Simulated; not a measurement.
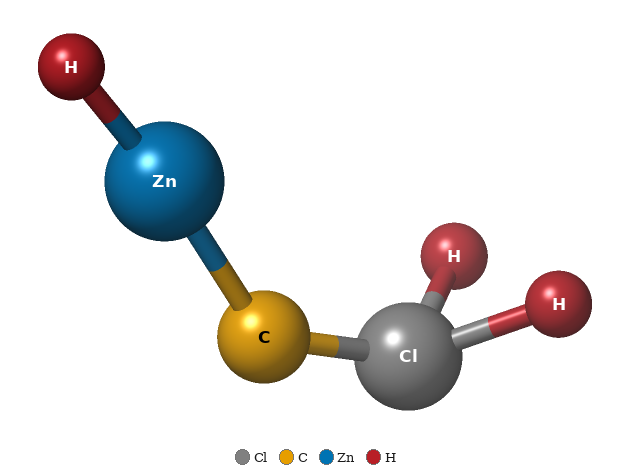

Computed geometry: PBE0-D4/def2-TZVP optimisation. No frequency run is at hand to confirm it as a minimum. Properties computed with RKS PBE0-D4/def2-TZVPP.

### Estimate the LUMO energy (Kohn–Sham orbital).

−1.72 eV.

### What is the HOMO energy (Kohn–Sham orbital)?

−5.86 eV.

The PBE0-D4/def2-TZVPP run behind this (6 atoms in its input) needed 3.4 s of wall time on 2 threads of Arm Neoverse V2. The host was shared, so the time is rough. The program was a development build.
